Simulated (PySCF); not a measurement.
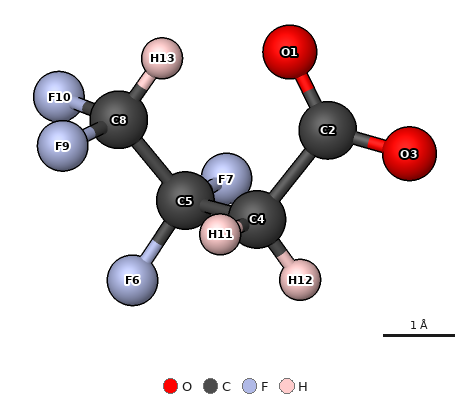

Fig. 1: The structure as given in the input (ball-and-stick view, seen at a tilt; atoms are numbered from 1 in the order of the input).

Run report: C$_{4}$H$_{3}$F$_{4}$O$_{2}$ (charge −1), NMR shielding calculation

System: C$_{4}$H$_{3}$F$_{4}$O$_{2}$, charge −1.
Method: GIAO LDA/def2-SVPD NMR shielding, non-relativistic, IEF-PCM chloroform (PySCF 2.14.0).

The geometry comes from this level: GFN2-xTB. It belongs to a series of runs on one base structure; here: solvent chloroform; LDA/def2-SVPD; conv 1e-07. Figures and captions count atoms from 1; the log counts them from 0 in places.

### Input
```
{"job": {"kind": "nmr", "xc": "LDA", "basis": "def2-SVPD", "solvent": "chloroform", "pop": false, "scf": {"conv": 1e-07}}, "charge": -1, "multiplicity": 1}
O      0.896524     1.719735    -0.866140
C      1.632471     0.794671    -0.515014
O      2.834777     0.627861    -0.654579
C      0.897369    -0.404829     0.323862
C     -0.449638    -0.776002    -0.218953
F     -0.987841    -1.879636     0.433608
F     -0.385592    -1.187806    -1.518913
C     -1.439496     0.391500    -0.138494
F     -1.738477     0.667738     1.157262
F     -2.627811     0.102029    -0.731783
H      0.780118    -0.055500     1.350353
H      1.553500    -1.274722     0.304768
H     -0.970293     1.275447    -0.608217
```

The first line tells a small driver script what to run in PySCF; the rest is the geometry in Å.

Hardware: 1 CPU thread, shared host.

Command:
```bash
OMP_NUM_THREADS=1 python <driver script> task.json out
```

### What the program printed
```
final grid: 129784 points
cycle   1  E = -698.4708214265  dE =  1.313e+00  |g| = 1.306e+00  |ddm| = 4.987e+00
cycle   2  E = -696.8195507599  dE =  1.651e+00  |g| = 3.131e+00  |ddm| = 1.028e+01
cycle   3  E = -698.7610932225  dE = -1.942e+00  |g| = 3.605e-01  |ddm| = 9.550e+00
cycle   4  E = -698.7768979113  dE = -1.580e-02  |g| = 2.662e-01  |ddm| = 8.283e-01
cycle   5  E = -698.7860462457  dE = -9.148e-03  |g| = 1.508e-01  |ddm| = 3.830e-01
cycle   6  E = -698.7904839263  dE = -4.438e-03  |g| = 2.272e-02  |ddm| = 1.664e-01
cycle   7  E = -698.7905750167  dE = -9.109e-05  |g| = 1.010e-02  |ddm| = 3.734e-02
cycle   8  E = -698.7905930022  dE = -1.799e-05  |g| = 2.422e-03  |ddm| = 1.049e-02
cycle   9  E = -698.7905941560  dE = -1.154e-06  |g| = 7.831e-04  |ddm| = 3.410e-03
cycle  10  E = -698.7905942637  dE = -1.076e-07  |g| = 2.234e-04  |ddm| = 1.465e-03
cycle  11  E = -698.7905942680  dE = -4.310e-09  |g| = 1.800e-04  |ddm| = 4.822e-04
converged SCF energy = -698.7905942680

GIAO shielding tensors (ppm)
atom      isotropic    diamagn.    paramagn.     s11        s22        s33       span
  0 O       35.545     388.210    -352.665   -139.820     17.255    229.199    369.020
  1 C       36.289     260.707    -224.417    -42.463     71.084     80.248    122.711
  2 O       23.102     383.696    -360.594   -165.018     24.490    209.835    374.853
  3 C      144.742     274.713    -129.970    113.304    148.558    172.365     59.061
  4 C       62.390     249.760    -187.370     41.810     62.445     82.913     41.103
  5 F      302.783     466.529    -163.746    196.501    353.550    358.298    161.798
  6 F      302.205     464.968    -162.763    208.167    328.156    370.294    162.127
  7 C       72.084     246.463    -174.378     55.765     67.719     92.769     37.004
  8 F      330.418     464.901    -134.482    226.360    341.196    423.698    197.338
  9 F      348.530     457.168    -108.639    242.102    354.492    448.995    206.893
 10 H       28.123      32.870      -4.747     26.059     28.017     30.293      4.234
 11 H       28.564      30.098      -1.534     25.039     29.137     31.515      6.476
 12 H       21.271      33.474     -12.203     16.687     18.221     28.904     12.217
```

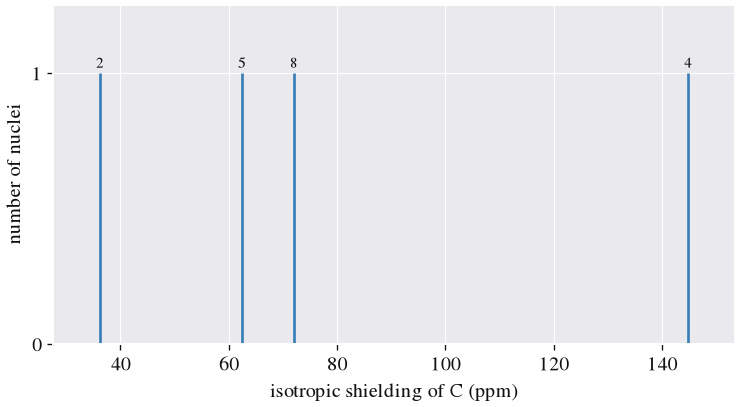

Fig. 2: Isotropic shieldings of the carbon nuclei in this fixed geometry, labelled by atom number; shielding grows to the right, so chemical shift grows to the left. The least shielded is C2 (36.3 ppm), the most shielded C4 (144.7 ppm).

### Key numbers

| quantity | value |
| --- | --- |
| outcome | converged |
| total energy | −698.790594 hartree |
| HOMO | −4.71 eV |
| LUMO | 0.63 eV |
| isotropic shielding, O | 23.1 to 35.5 ppm |
| isotropic shielding, C | 36.3 to 144.7 ppm |
| isotropic shielding, F | 302.2 to 348.5 ppm |
| isotropic shielding, H | 21.3 to 28.6 ppm |
| wall time | 14 s |
| peak memory | 0.88 GiB |

### Remarks

Settings chosen away from the usual ones: solvent chloroform; LDA/def2-SVPD; conv 1e-07.

Hardware: one thread of Intel Xeon Platinum 8488C. The machine was shared with other jobs.
